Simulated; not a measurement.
**Run report: C₂H₃Cl₂Si, single-point calculation**

C₂H₃Cl₂Si, multiplicity 2, SMILES [CH]=C[SiH](Cl)Cl, computed with CCSD(T)/def2-SVP, UHF.

The geometry was optimised with wB97X-V/def2-SVP.

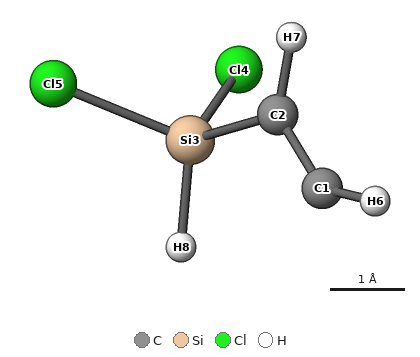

**Figure 1.** The structure as given in the input (ball-and-stick view, seen at a tilt; atoms are numbered from 1 in the order of the input). Bond lengths as drawn: Cl–Si 2.06 Å, C–C 1.31 Å, C–H 1.09 to 1.11 Å, C–Si 1.86 Å and H–Si 1.48 Å.

Input
```yaml
crystal:
  periodic: [false, false, false]
  atoms:
    - {symbol: C, position_ang: [-0.471987, 1.566563, 0.663284]}
    - {symbol: C, position_ang: [-0.193460, 0.284307, 0.731502]}
    - {symbol: Si, position_ang: [0.304818, -0.638470, -0.804782]}
    - {symbol: Cl, position_ang: [-1.018299, -2.182620, -1.130929]}
    - {symbol: Cl, position_ang: [2.175069, -1.456330, -0.531522]}
    - {symbol: H, position_ang: [-0.781250, 2.388614, 1.315672]}
    - {symbol: H, position_ang: [-0.250598, -0.259383, 1.693534]}
    - {symbol: H, position_ang: [0.327908, 0.240219, -1.992659]}
basis:
  gaussian: {orbitals: def2-SVP}
total_charge: 0
magnetization: {spin_polarized: true, initial_magnetization: 1}
correlation: {method: ccsd_t, frozen_orbitals: {C: 1, Cl: 5, H: 0, Si: 5}}
scf: {omitted_lower_state_checks: [cluster_reference, increment]}
```

Run on 1 thread of Intel Xeon @ 2.90GHz (Ice Lake), 32 GiB of memory available, shared host.

Launch command:
```bash
dft run input.yaml --threads 1 --pin off --max-ram 3480MiB --events-out events.jsonl --progress --plain --runs-dir runs
```

Output
```
Functional definition: HF
  name "HF"
  exchange = exact_x
  correlation = 0
these checks for a lower state are left out or cut short: cluster_reference, increment
932 factors; integrals over basis functions are off by at most 1.2e-3 eV
mean field evaluation 1: about -34964.1968 eV, gradient 1.8e1 eV
mean field evaluation 2: about -34964.2022 eV, gradient 1.8e1 eV
mean field evaluation 4: about -34966.5984 eV, gradient 2.5e0 eV
mean field evaluation 8: about -34966.7563 eV, gradient 5.9e-1 eV
mean field -34966.81647122 eV, -1285.0068039580 hartree, gradient 3.5e-6 eV, S^2 0.951805; 0 other end points of the search recorded, 0 dependent functions left out
17 core orbitals not correlated: weight in the atoms' cores, before any rotation towards them, 1.000 or more for the frozen orbitals, at most 0.000 for the correlated occupied ones
reference -34966.81647122 eV, -1285.0068039580 hartree; 15, 14 occupied and 65, 66 virtual orbitals, 932 factors
second order -15.66150075 eV of doubles, -0.00000000 eV of singles
cycle   1  -16.71817372 eV  change    -1.1e0 eV  update   1.0e-1
cycle   2  -17.20998794 eV  change   -4.9e-1 eV  update   4.4e-2
cycle   3  -17.35717419 eV  change   -1.5e-1 eV  update   3.0e-2
cycle   4  -17.39248590 eV  change   -3.5e-2 eV  update   1.7e-2
cycle   5  -17.39780791 eV  change   -5.3e-3 eV  update   6.1e-3
cycle   6  -17.40107123 eV  change   -3.3e-3 eV  update   2.4e-3
cycle   7  -17.40262302 eV  change   -1.6e-3 eV  update   1.1e-3
cycle   8  -17.40265125 eV  change   -2.8e-5 eV  update   5.5e-4
cycle   9  -17.40267033 eV  change   -1.9e-5 eV  update   2.7e-4
cycle  10  -17.40282546 eV  change   -1.6e-4 eV  update   1.0e-4
cycle  11  -17.40286269 eV  change   -3.7e-5 eV  update   3.6e-5
cycle  12  -17.40288147 eV  change   -1.9e-5 eV  update   1.3e-5
perturbative correction -0.51325268 eV, -0.0188616881 hartree
Total energy: -34984.73260537 eV, -1285.6652097440 hartree
Checks for a lower state left out: cluster_reference, increment
```

Key numbers

```json
{"quantity": "outcome", "value": "converged"}
{"quantity": "total energy", "value": "−1285.665210 hartree"}
{"quantity": "SCF energy", "value": "−1285.006804 hartree"}
{"quantity": "MP2 energy", "value": "−1285.582353 hartree"}
{"quantity": "CCSD energy", "value": "−1285.646348 hartree"}
{"quantity": "correlation energy", "value": "−0.658406 hartree"}
{"quantity": "(T) correction", "value": "−0.018862 hartree"}
{"quantity": "basis functions", "value": "97"}
{"quantity": "T1 diagnostic", "value": "0.028"}
{"quantity": "⟨S²⟩", "value": "0.952"}
{"quantity": "SCF solution under orbital rotations", "value": "stable"}
{"quantity": "wall time", "value": "37 s"}
{"quantity": "peak memory", "value": "0.67 GiB"}
```

Notes

⟨S²⟩ is 0.95 against 0.75 for a pure state: the solution is spin-contaminated.
